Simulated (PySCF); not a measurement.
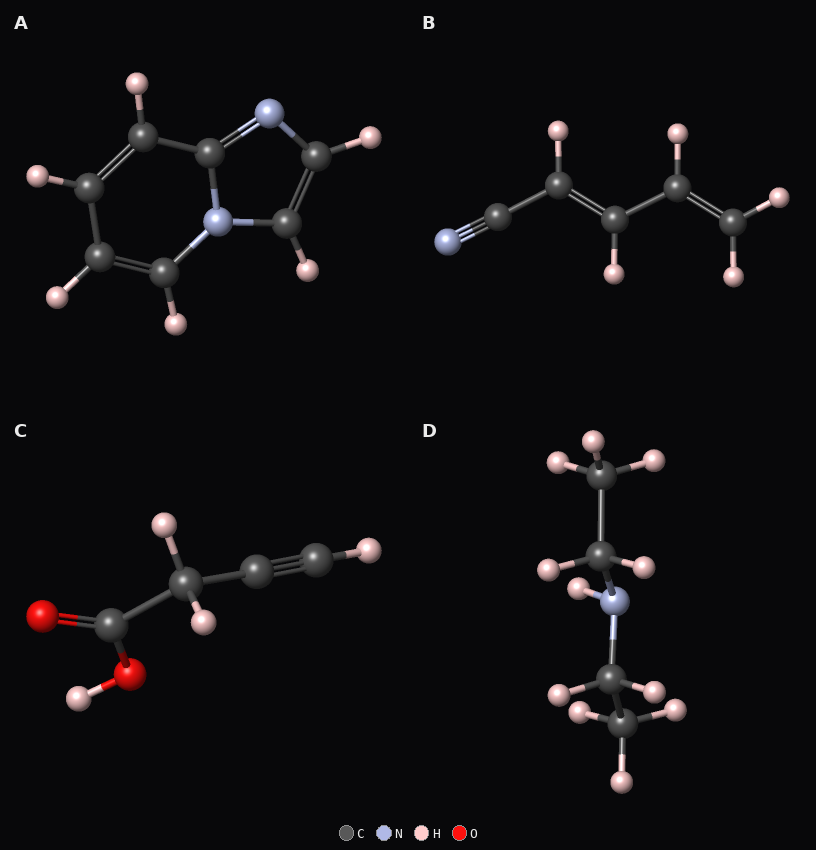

Source: calculation with PySCF.

```xyz
11
charge 0, multiplicity 1
C    -1.7475    1.0671   -0.8372
C    -0.8912    0.6717    0.1051
C     0.2241   -0.2020   -0.1601
C     1.0898   -0.6010    0.7835
C     2.1814   -1.4607    0.5079
N     3.0743   -2.1609    0.3025
H    -2.5780    1.7243   -0.6122
H    -1.6390    0.7416   -1.8665
H    -1.0182    1.0116    1.1298
H     0.3598   -0.5444   -1.1823
H     0.9821   -0.2744    1.8130
```

Which panel shows the molecule in this file?

Answer. B. The file holds C5H5N, `C=C/C=C/C#N`.

Time and hardware: 4 timed runs behind this took 29 s to 2.5 min of wall time each, on 1 to 2 threads of various AMD EPYC, Arm Neoverse and Intel Xeon processors. Shared hosts.
